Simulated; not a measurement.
# TiH5: one candidate of a structure search

Where does this trial cell of TiH5 go when cell and atoms are let free?

Computed with an electronic-structure code (DFT PBE, scalar-relativistic, plane waves, PAW, unless a step's input says otherwise).

### 1 The structure to begin with

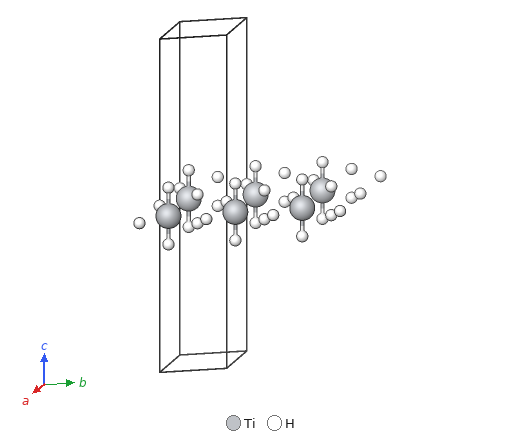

Start, viewed slightly off an axis; titanium light grey, hydrogen white. 2×3×1 cells are drawn. Atoms on the faces are drawn again on the opposite ones.

Structure file:

```
CELL_PARAMETERS angstrom
3.37245 0.00000 0.00000
-1.68623 2.92063 0.00000
0.00000 0.00000 17.00000
ATOMIC_POSITIONS crystal
Ti 0.66667 0.33333 0.50000
H 0.33333 0.66667 0.54323
H 0.33333 0.66667 0.45677
H 0.66667 0.33333 0.41492
H 0.66667 0.33333 0.58508
H 0.00000 0.00000 0.50000
```

A structure generator made this guess: random sheet by layer group and Wyckoff sites. Lengths come from tabulated atomic sizes and are only a guess.

Only a and b are periodic; c spans vacuum, so the box's volume, pressure and space group aren't properties of the sheet.

### 2 The guess as it stands, on a coarse mesh

input.yaml

```yaml
crystal:
  lattice:
    - [3.372451, 0.0, 0.0]
    - [-1.686226, 2.920628, 0.0]
    - [0.0, 0.0, 17.0]
  atoms:
    - { symbol: Ti, position: [0.66666667, 0.33333333, 0.5] }
    - { symbol: H, position: [0.33333333, 0.66666667, 0.54322719] }
    - { symbol: H, position: [0.33333333, 0.66666667, 0.45677281] }
    - { symbol: H, position: [0.66666667, 0.33333333, 0.414922] }
    - { symbol: H, position: [0.66666667, 0.33333333, 0.585078] }
    - { symbol: H, position: [0.0, 0.0, 0.5] }
  periodic: [true, true, false]
basis:
  ecutwfc: 420
kpoints:
  mp_grid: { grid: [6, 6, 1] }
hamiltonian:
  xc: pbe
scf:
  occupations: { method: gaussian, width: 0.1 }
  lower_state_search: "off"
output:
  forces: true
  stress: true
  eigenvalues: true
```

Command:

```sh
$ dft run input.yaml --threads 1 --pin off --max-ram 2048MiB --backend cpu --events-out ev --progress --plain --runs-dir out
```

The program printed, cut to the lines that bear on the results:

```text
Warning: crystal.periodic: the lattice vector that does not repeat stood 0.000° off the slab's normal, 17.000 Å along it as the deck builds it. The run solves the slab on a vector along the normal, 29.585 Å long, with every atom where it was (on the deck's vector they left 14.11 Å outside [...]
Warning: RAYON_NUM_THREADS=1 ignored (pool sized by the plan → 1); use --threads N
[...]
Pseudopotentials: kind: paw
Pseudopotential: Ti, paw, valence charge 12, recommended cutoff 420 eV (normal), Ti.paw
Pseudopotential: H, paw, valence charge 1, recommended cutoff 420 eV (normal), H.paw
Functional definition: PBE
[...]
Crystal: 6 atoms, lattice volume = 291.406 Å³
Basis set: ecut = 420 eV, 5763 PW (Γ), exchange–correlation on 48×48×400 points (8 copies of the dense FFT grid, shifted against one another)
[...]
SCF converged after 7 iterations
Free energy (F): -2575.552533 eV
[...]
E sigma→0 (E₀):  -2575.547779 eV
Entropy (-TS):   -0.009508 eV (-1.585 meV/atom)
Fermi energy:    -6.183131 eV
[...]
--- Forces (eV/Å), atoms counted from 1 ---
  atom   1  Ti     0.00000000    -0.00000000     0.00000000
  atom   2  H      0.00000000    -0.00000000     0.59709055
  atom   3  H      0.00000000    -0.00000000    -0.59709055
  atom   4  H     -0.00000000     0.00000000    -5.51810417
  atom   5  H      0.00000000     0.00000000     5.51810417
  atom   6  H      0.00000000    -0.00000000     0.00000000
[...]
--- 2D stress c σ (N/m, compression-positive) ---
       -7.148391       0.000000       0.000000
        0.000000      -7.148391       0.000000
        0.000000       0.000000       0.000000
  P = ½ c Tr σ = -7.1484 N/m
--- Band table (eV; the first three rows and the last of 7) ---
  k-point 0: bands = ["-63.4618", "-39.7993", "-39.7017", "-39.7017", "-15.3461", "-10.5006", "-9.6576", "-6.1867", "-6.1867", "-5.3931", "-4.8177", "-4.8177", "-2.3505", "-1.1571", "-0.0919"]
[...]
```

Wall time 5.3 s (1 thread of Arm Neoverse N1, shared host); peak memory 0.38 GiB.

The probe gives largest force 5.52 eV/Å, gap on this mesh none (metal). A cheap, loose relaxation comes first.

[end of part 1 of 3]
